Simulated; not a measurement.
# Electronic density of states of amorphous HfO₂ at 7.31 g/cm³ by PBEsol, PBE, r²SCAN and HSE06

Amorphous HfO₂ at 7.31 g/cm³. The cell has 78 atoms. It was melted and quenched with a classical force field, with Zr in place of Hf, then relaxed with PBE. The same atoms were then run with PBEsol, PBE, r²SCAN and HSE06, each at the Γ point alone. Each curve has its zero at its own highest filled level.

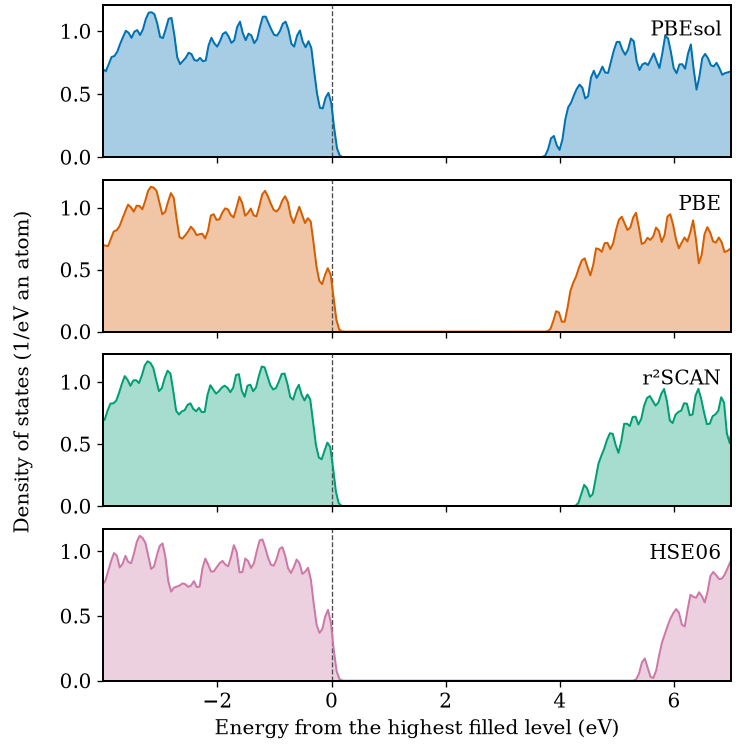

| functional | gap (eV) |
| --- | --- |
| PBEsol | 3.88 |
| PBE | 3.95 |
| r²SCAN | 4.44 |
| HSE06 | 5.48 |

From PBEsol to HSE06 the gap grows by 1.60 eV, from 3.88 to 5.48 eV. Spin–orbit coupling is left out.

Values given without a source come from calculations.

Wall times of the underlying runs (SCF and DOS, HfO2, 78 atoms, k-mesh 1×1×1), all on 4 threads of Arm Neoverse N1, shared host:

| level | cutoff | wall time |
| --- | --- | --- |
| PBE | 420 eV | 73 s |
| HSE06 | 420 eV | 22 min |
| r2SCAN | 500 eV | 2.2 min |
| PBEsol | 420 eV | 66 s |
